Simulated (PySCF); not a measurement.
**C5H11OP: runs on many settings**

Which settings matter for C5H11OP (`CP(C)(=O)C1CC1`)?

Programs: PySCF 2.14.0, with density-fitted response routines of our own. Each step states its level of theory. These are calculated values for one molecule in the gas phase, unless marked as measured. Atoms count from 0, in the outputs and in this text.

## 1. Starting geometry

18 atoms, charge 0, multiplicity 1; geometry from: GFN2-xTB.

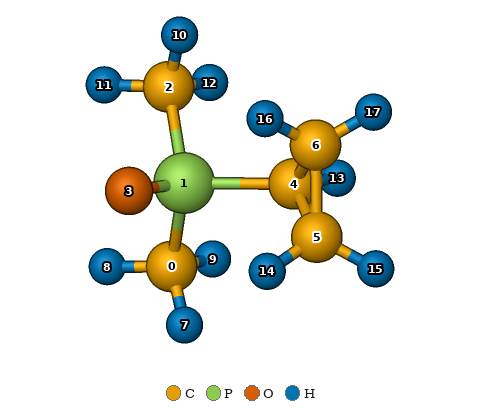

As it starts; carbon amber, phosphorus green, oxygen orange, hydrogen blue, atoms numbered; sticks join atoms by distance.

## 2. Shielding tensors: PBE0/pcSseg-1

The job: settings as JSON, then the geometry in Å.

```
{"job": {"kind": "nmr", "xc": "PBE0", "basis": "pcSseg-1"}, "charge": 0, "multiplicity": 1}
C     -1.524922    -1.525187     0.001272
P     -0.628224    -0.005112     0.498471
C     -1.653911     1.382779    -0.120910
O     -0.353251     0.067751     1.937982
C      0.867897     0.015875    -0.540216
C      2.068569    -0.653242     0.059935
C      2.005189     0.833458    -0.004343
H     -0.917420    -2.381597     0.287705
H     -2.461350    -1.560852     0.555017
H     -1.722265    -1.551769    -1.065660
H     -1.126305     2.310698     0.091453
H     -2.592171     1.380598     0.430939
H     -1.848211     1.302926    -1.185718
H      0.721501    -0.036686    -1.610397
H      1.937792    -1.110677     1.030101
H      2.746748    -1.179444    -0.595287
H      1.832922     1.360281     0.923163
H      2.638652     1.356518    -0.705163
```

With the program's defaults for keys left out, this is: GIAO PBE0/pcSseg-1 NMR shielding, non-relativistic, gas phase.

The run is started by

```bash
$ OMP_NUM_THREADS=1 python probes_run.py task.json out
```

One launch serves the whole session: the jobs run in the order shown.

The log of the run:

```text
coarse grid: 14960 points
cycle   1  E = -613.0093566314  dE =  1.075e+00  |g| = 9.436e-01  |ddm| = 3.763e+00
cycle   2  E = -612.5011151593  dE =  5.082e-01  |g| = 1.834e+00  |ddm| = 3.567e+00
cycle   3  E = -613.1759950953  dE = -6.749e-01  |g| = 2.345e-01  |ddm| = 2.922e+00
cycle   4  E = -613.1881857453  dE = -1.219e-02  |g| = 6.768e-02  |ddm| = 2.590e-01
cycle   5  E = -613.1892525151  dE = -1.067e-03  |g| = 9.270e-03  |ddm| = 5.318e-02
cycle   6  E = -613.1892677472  dE = -1.523e-05  |g| = 4.352e-03  |ddm| = 1.127e-02
cycle   7  E = -613.1892723452  dE = -4.598e-06  |g| = 5.691e-04  |ddm| = 4.509e-03
final grid: 138272 points
cycle   8  E = -613.2423432997  dE = -3.386e-05  |g| = 1.171e-02  |ddm| = 2.930e-02
cycle   9  E = -613.2423042410  dE =  3.906e-05  |g| = 1.829e-02  |ddm| = 2.568e-02
cycle  10  E = -613.2423722417  dE = -6.800e-05  |g| = 2.900e-03  |ddm| = 1.814e-02
cycle  11  E = -613.2423738675  dE = -1.626e-06  |g| = 1.381e-04  |ddm| = 2.596e-03
cycle  12  E = -613.2423738705  dE = -3.009e-09  |g| = 8.873e-05  |ddm| = 2.445e-04
cycle  13  E = -613.2423738723  dE = -1.839e-09  |g| = 1.901e-05  |ddm| = 9.114e-05
cycle  14  E = -613.2423738724  dE = -8.822e-11  |g| = 2.855e-06  |ddm| = 2.327e-05
converged SCF energy = -613.2423738724

GIAO shielding tensors (ppm)
atom      isotropic    diamagn.    paramagn.     s11        s22        s33       span
  0 C      166.904     256.910     -90.006    151.069    159.558    190.084     39.015
  1 P      309.187     966.065    -656.878    238.865    243.299    445.396    206.530
  2 C      166.922     256.898     -89.976    151.070    159.608    190.088     39.019
  3 O      254.971     396.742    -141.771    147.516    306.322    311.074    163.558
  4 C      174.815     258.759     -83.943    143.216    159.852    221.378     78.163
  5 C      184.888     253.815     -68.926    159.507    181.137    214.022     54.515
  6 C      184.876     253.808     -68.932    159.534    181.152    213.943     54.409
  7 H       30.192      31.619      -1.427     25.896     29.158     35.523      9.627
  8 H       30.263      29.998       0.264     26.562     27.876     36.350      9.789
  9 H       30.864      32.354      -1.491     27.363     28.620     36.607      9.244
 10 H       30.193      31.603      -1.411     25.901     29.143     35.534      9.633
 11 H       30.259      29.990       0.269     26.558     27.878     36.342      9.784
 12 H       30.863      32.349      -1.485     27.360     28.620     36.610      9.251
 13 H       31.376      34.725      -3.349     24.992     28.704     40.431     15.440
 14 H       30.836      32.045      -1.209     24.441     29.020     39.047     14.606
 15 H       31.125      31.110       0.015     25.475     26.052     41.849     16.375
 16 H       30.838      32.042      -1.204     24.444     29.015     39.053     14.609
 17 H       31.126      31.106       0.020     25.474     26.053     41.852     16.378
```

Run time: 25 s. Hardware: 1 thread of Arm Neoverse V1, shared host; peak memory 0.82 GiB.

The references, computed at this level on geometries of the same kind, shield at (ppm): ¹H TMS 31.72, ¹³C TMS 186.9, ¹⁷O H2O 336.1, ³¹P H3PO4 318.4. Their shielding less the atom's gives the shift. The references are single molecules in the gas phase, so shifts against H2O, NH3, PH3, H3PO4 or CFCl3 are not on the usual liquid scales and can be off by tens of ppm. Atoms listed in one row are averaged.

```csv
atoms,environment,σ (ppm),δ (ppm),δ scaled to CDCl3
"C0, C2",methyl carbon bonded to P,166.9,20.0,17.6
C4,three-membered-ring carbon,174.8,12.1,9.9
"C5, C6",three-membered-ring carbon,184.9,2.0,0.1
"H7, H8, H9, H10, H11, H12",hydrogen on a methyl carbon bonded to P,30.44,1.28,1.31
"H14, H16",hydrogen on a three-membered-ring carbon,30.84,0.88,0.93
"H15, H17",hydrogen on a three-membered-ring carbon,31.13,0.59,0.66
H13,hydrogen on a three-membered-ring carbon,31.38,0.34,0.43
P1,"phosphorus bonded to 3 C, O",309.2,9.2,–
O3,P=O oxygen,255.0,81.1,–
```

The scaled column applies a straight-line fit of computed shieldings to shifts measured in CDCl3 (root-mean-square error 0.16 ppm for H, 1.9 ppm for C).

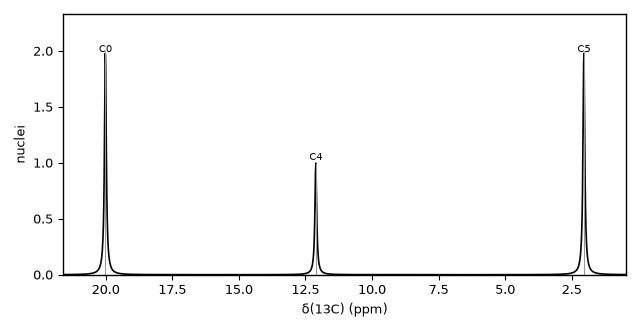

¹³C lines at the computed shifts, without couplings. Lines are broadened to a width of 0.08 ppm (Lorentzian).

The run also stored atomic charges by several schemes (e):

```csv
atoms,Mulliken,IAO,Hirshfeld,ESP fit
"C0, C2",-0.47,-0.69,-0.16,-0.79
P1,0.81,1.54,0.44,1.06
O3,-0.61,-0.94,-0.40,-0.64
C4,-0.49,-0.42,-0.10,-0.29
"C5, C6",-0.19,-0.28,-0.08,-0.27
```

IAO charges:

C0 -0.69; P1 1.54; C2 -0.69; O3 -0.94; C4 -0.42; C5 -0.28; C6 -0.28; H7 0.17; H8 0.17; H9 0.16; H10 0.17; H11 0.17; H12 0.16; H13 0.15; H14 0.16; H15 0.15; H16 0.16; H17 0.15

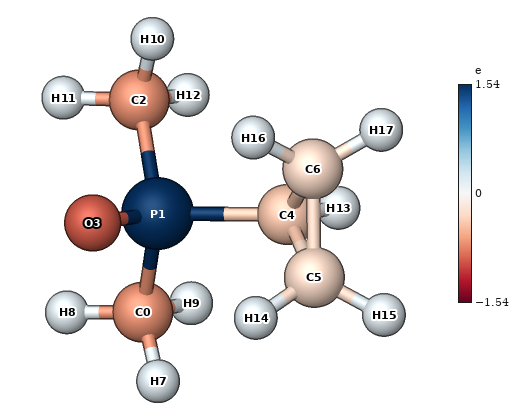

IAO charges, as colours on the atoms.

Mayer bond orders: C0–P1 0.97, P1–C2 0.97, P1–O3 1.83, P1–C4 0.87, C4–C5 0.94, C5–C6 0.98, C6–C4 0.94.

Ring of atoms C4, C5, C6: NICS(0) -45.5, NICS(1) -9.2, NICS(1)zz -24.7 ppm (means of both faces).

In rings of three or four atoms NICS is ruled by the nearby σ bonds, so it says little on aromaticity.

## 3. TDDFT and polarisability: PBE0/def2-SVPD

Settings changed since step 2:

```diff
@@ -1,2 +1,2 @@
-{"job": {"kind": "nmr", "xc": "PBE0", "basis": "pcSseg-1"}, "charge": 0, "multiplicity": 1}
+{"job": {"kind": "uv", "xc": "PBE0", "basis": "def2-SVPD", "nstates": 6, "ntriplets": 2}, "charge": 0, "multiplicity": 1}
 C     -1.524922    -1.525187     0.001272
```

With the program's defaults for keys left out, this is: TDDFT PBE0/def2-SVPD, vertical, gas phase, core orbitals frozen in the response.

The log of the run:

```text
coarse grid: 14960 points
cycle   1  E = -612.7487628093  dE =  1.015e+00  |g| = 8.972e-01  |ddm| = 7.175e+00
cycle   2  E = -612.2141135244  dE =  5.346e-01  |g| = 1.827e+00  |ddm| = 3.124e+00
cycle   3  E = -612.9107205889  dE = -6.966e-01  |g| = 2.136e-01  |ddm| = 2.407e+00
cycle   4  E = -612.9210203520  dE = -1.030e-02  |g| = 6.741e-02  |ddm| = 4.283e-01
cycle   5  E = -612.9221282791  dE = -1.108e-03  |g| = 8.667e-03  |ddm| = 1.282e-01
cycle   6  E = -612.9221429822  dE = -1.470e-05  |g| = 3.767e-03  |ddm| = 2.393e-02
cycle   7  E = -612.9221465823  dE = -3.600e-06  |g| = 4.633e-04  |ddm| = 7.020e-03
final grid: 138272 points
cycle   8  E = -613.0045785393  dE = -3.992e-05  |g| = 1.100e-02  |ddm| = 1.890e-01
cycle   9  E = -613.0045436739  dE =  3.487e-05  |g| = 1.698e-02  |ddm| = 3.595e-02
cycle  10  E = -613.0046055770  dE = -6.190e-05  |g| = 2.875e-03  |ddm| = 2.039e-02
cycle  11  E = -613.0046072614  dE = -1.684e-06  |g| = 1.407e-04  |ddm| = 3.587e-03
cycle  12  E = -613.0046072645  dE = -3.172e-09  |g| = 9.313e-05  |ddm| = 7.460e-04
cycle  13  E = -613.0046072667  dE = -2.111e-09  |g| = 1.905e-05  |ddm| = 2.330e-04
cycle  14  E = -613.0046072668  dE = -9.936e-11  |g| = 2.556e-06  |ddm| = 4.855e-05
converged SCF energy = -613.0046072668

Static polarisability (au): isotropic 83.286, principal 74.098 83.082 92.678

Singlet excitations
state   eV       nm        f      main configurations
  1   7.0168    176.7   0.03343   H->L 0.96
  2   7.0989    174.7   0.02033   H-1->L 0.96
  3   7.6569    161.9   0.00630   H->L+1 0.80, H->L+4 0.13
  4   7.7339    160.3   0.00006   H-1->L+1 0.56, H->L+2 0.36
  5   7.7581    159.8   0.00078   H-1->L+2 0.96
  6   7.7743    159.5   0.02753   H->L+2 0.62, H-1->L+1 0.31

Triplet excitations (Tamm-Dancoff, eV): 6.8623 6.9418
```

Wall time 43 s (1 thread of Arm Neoverse V1, shared host); peak memory 0.96 GiB.

Frontier orbitals and where they lie:

```csv
orbital,eV,atoms
HOMO−3,-8.82,"C6 32 %, C5 26 %, C4 14 %"
HOMO−2,-8.81,"C4 35 %, C5 22 %, C6 16 %"
HOMO−1,-7.65,"O3 56 %, P1 14 %, C4 12 %"
HOMO,-7.57,"O3 60 %, P1 13 %, C0 9 %"
LUMO,0.49,"C2 14 %, C0 14 %, H13 11 %"
LUMO+1,1.12,"H15 13 %, H17 13 %, C5 10 %"
LUMO+2,1.14,"C0 9 %, C2 9 %, H7 8 %"
```

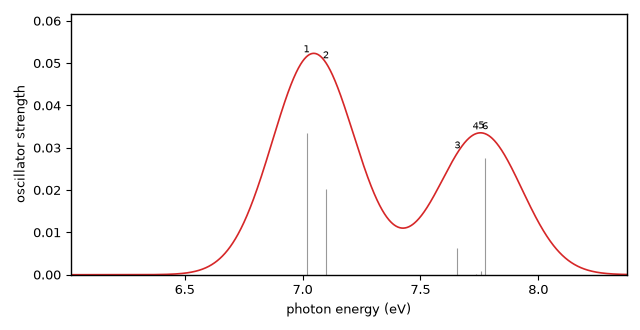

Absorption spectrum from the 6 singlet states computed; above the last one it falls off for lack of states. Lines are broadened to a width of 0.40 eV (Gaussian).

Ground-state properties from the same run:

```csv
property,computed
dipole moment (D),4.08
polarisability (Å³),12.34
HOMO–LUMO gap (eV),8.06
−ε(HOMO) (eV),7.57
```

## 4. TDDFT and polarisability: OPBE/MINI

Settings changed since step 3:

```diff
@@ -1,2 +1,2 @@
-{"job": {"kind": "uv", "xc": "PBE0", "basis": "def2-SVPD", "nstates": 6, "ntriplets": 2}, "charge": 0, "multiplicity": 1}
+{"job": {"kind": "uv", "xc": "OPBE", "basis": "MINI", "nstates": 12, "ntriplets": 2, "tda": false, "scf": {"level_shift": 0.1, "aux": "def2-universal-jkfit"}}, "charge": 0, "multiplicity": 1}
 C     -1.524922    -1.525187     0.001272
```

With the program's defaults for keys left out, this is: TDDFT OPBE/MINI, vertical, gas phase, core orbitals frozen in the response.

The log of the run:

```text
final grid: 138272 points
cycle   1  E = -609.2932938340  dE =  1.151e+00  |g| = 6.538e-01  |ddm| = 6.176e+00
cycle   2  E = -607.9013593559  dE =  1.392e+00  |g| = 2.454e+00  |ddm| = 5.981e+00
cycle   3  E = -609.3183944401  dE = -1.417e+00  |g| = 7.825e-01  |ddm| = 3.135e+00
cycle   4  E = -609.4740950947  dE = -1.557e-01  |g| = 2.778e-01  |ddm| = 1.015e+00
cycle   5  E = -609.4963960417  dE = -2.230e-02  |g| = 7.403e-02  |ddm| = 4.114e-01
cycle   6  E = -609.4982754831  dE = -1.879e-03  |g| = 1.102e-02  |ddm| = 1.414e-01
cycle   7  E = -609.4983220405  dE = -4.656e-05  |g| = 2.078e-03  |ddm| = 2.918e-02
cycle   8  E = -609.4983223172  dE = -2.767e-07  |g| = 1.865e-03  |ddm| = 2.960e-03
cycle   9  E = -609.4983234096  dE = -1.092e-06  |g| = 3.482e-04  |ddm| = 3.128e-03
cycle  10  E = -609.4983234484  dE = -3.884e-08  |g| = 8.148e-05  |ddm| = 5.867e-04
cycle  11  E = -609.4983234508  dE = -2.403e-09  |g| = 3.073e-06  |ddm| = 1.850e-04
cycle  12  E = -609.4983234508  dE = -7.958e-12  |g| = 1.447e-06  |ddm| = 1.072e-05
level shift removed, Fock matrix diagonalised once more
converged SCF energy = -609.4983234508

Static polarisability (au): isotropic 51.519, principal 47.001 49.984 57.572

Singlet excitations
state   eV       nm        f      main configurations
  1   7.3722    168.2   0.01129   H->L 0.72, H-1->L+1 0.26
  2   7.4321    166.8   0.00257   H->L+1 0.85
  3   7.4923    165.5   0.01744   H-1->L+1 0.71, H->L 0.22
  4   7.7190    160.6   0.10450   H-1->L 0.87
  5   8.3682    148.2   0.03088   H->L+2 0.86
  6   8.8473    140.1   0.02734   H->L+3 0.92
  7   8.8555    140.0   0.01964   H-1->L+2 0.48, H->L+4 0.33, H-1->L+3 0.12
  8   9.0354    137.2   0.04280   H-1->L+3 0.86
  9   9.3315    132.9   0.01344   H-1->L+4 0.90
 10   9.4813    130.8   0.00713   H-2->L 0.83, H->L+4 0.14
 11   9.6040    129.1   0.01699   H-2->L+1 0.93
 12   9.8038    126.5   0.00001   H->L+5 0.98

Triplet excitations (Tamm-Dancoff, eV): 6.8728 6.9182
```

Wall time 10 s (1 thread of Arm Neoverse V1, shared host); peak memory 0.4 GiB.

Key values: HOMO -6.25 eV, LUMO 0.89 eV; lowest singlet 7.37 eV.

## 5. Excited states and response: PBE0/pcSseg-1

Settings changed since step 4:

```diff
@@ -1,2 +1,2 @@
-{"job": {"kind": "uv", "xc": "OPBE", "basis": "MINI", "nstates": 12, "ntriplets": 2, "tda": false, "scf": {"level_shift": 0.1, "aux": "def2-universal-jkfit"}}, "charge": 0, "multiplicity": 1}
+{"job": {"kind": "uv", "xc": "PBE0", "basis": "pcSseg-1", "nstates": 6, "ntriplets": 2, "tda": false, "scf": {"aux": "def2-universal-jkfit"}, "grid": 4}, "charge": 0, "multiplicity": 1}
 C     -1.524922    -1.525187     0.001272
```

Level: TDDFT PBE0/pcSseg-1, vertical, gas phase, core orbitals frozen in the response.

The log of the run:

```text
final grid: 373168 points
cycle   1  E = -613.0621933801  dE =  1.076e+00  |g| = 9.458e-01  |ddm| = 3.761e+00
cycle   2  E = -612.5413876920  dE =  5.208e-01  |g| = 1.848e+00  |ddm| = 3.615e+00
cycle   3  E = -613.2293901657  dE = -6.880e-01  |g| = 2.313e-01  |ddm| = 2.970e+00
cycle   4  E = -613.2412433966  dE = -1.185e-02  |g| = 6.965e-02  |ddm| = 2.596e-01
cycle   5  E = -613.2423798849  dE = -1.136e-03  |g| = 9.328e-03  |ddm| = 5.503e-02
cycle   6  E = -613.2423952214  dE = -1.534e-05  |g| = 4.433e-03  |ddm| = 1.144e-02
cycle   7  E = -613.2424000044  dE = -4.783e-06  |g| = 5.819e-04  |ddm| = 4.625e-03
cycle   8  E = -613.2424000869  dE = -8.251e-08  |g| = 1.516e-04  |ddm| = 8.817e-04
cycle   9  E = -613.2424000919  dE = -5.000e-09  |g| = 4.441e-05  |ddm| = 2.329e-04
cycle  10  E = -613.2424000924  dE = -4.331e-10  |g| = 1.271e-05  |ddm| = 5.865e-05
converged SCF energy = -613.2424000924

Static polarisability (au): isotropic 74.459, principal 65.720 74.237 83.419

Singlet excitations
state   eV       nm        f      main configurations
  1   7.3781    168.0   0.02054   H->L 0.94
  2   7.4500    166.4   0.01345   H-1->L 0.94
  3   8.0121    154.7   0.01498   H->L+1 0.83, H->L+4 0.12
  4   8.1367    152.4   0.01330   H-1->L+1 0.89
  5   8.3403    148.7   0.00329   H-1->L+2 0.93
  6   8.4074    147.5   0.04528   H->L+2 0.93

Triplet excitations (Tamm-Dancoff, eV): 7.1332 7.1925
```

It took 47 s on 1 thread of Arm Neoverse V1, shared host; peak memory 0.75 GiB.

In short: HOMO -7.51 eV, LUMO 1.04 eV; lowest singlet 7.38 eV.

(Part 1 of 2 ends here.)
